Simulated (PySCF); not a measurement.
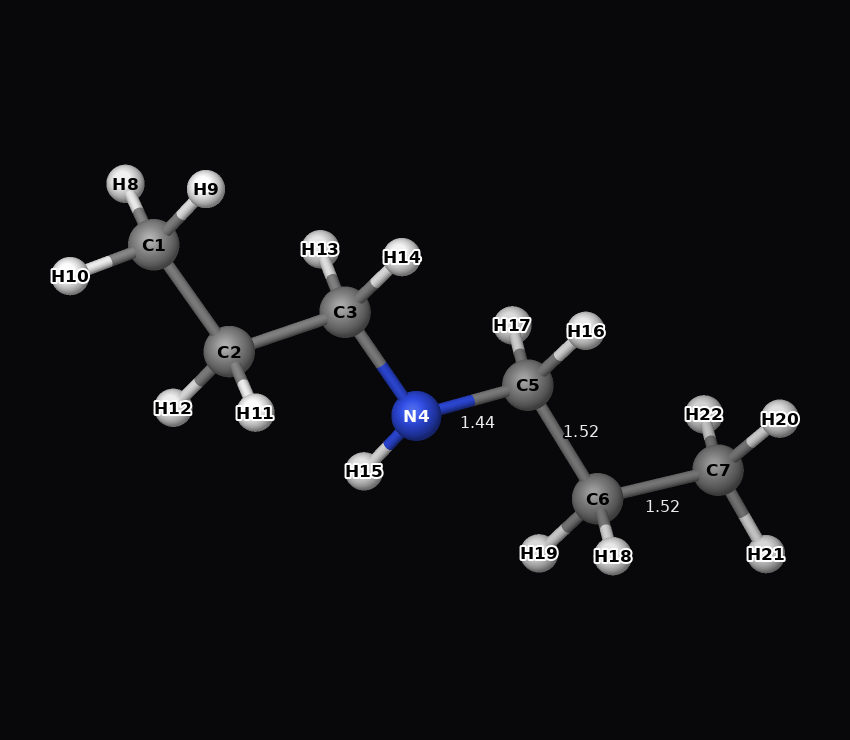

Bond lengths are marked in Å; every bond is drawn as one stick. The computed structure is the end point of a PBE0-D3(BJ)/def2-SVP optimisation. No frequency run is at hand to confirm it as a minimum.

Assign a bond order to each marked bond.

Answer. N4–C5 single; C5–C6 single; C6–C7 single.

Give the structure as SMILES.

Answer. CCCNCCC

The PBE0-D3(BJ)/def2-SVP geometry optimisation behind this (22 atoms in its input) needed 50 s (wall time) on one thread (processor not recorded).
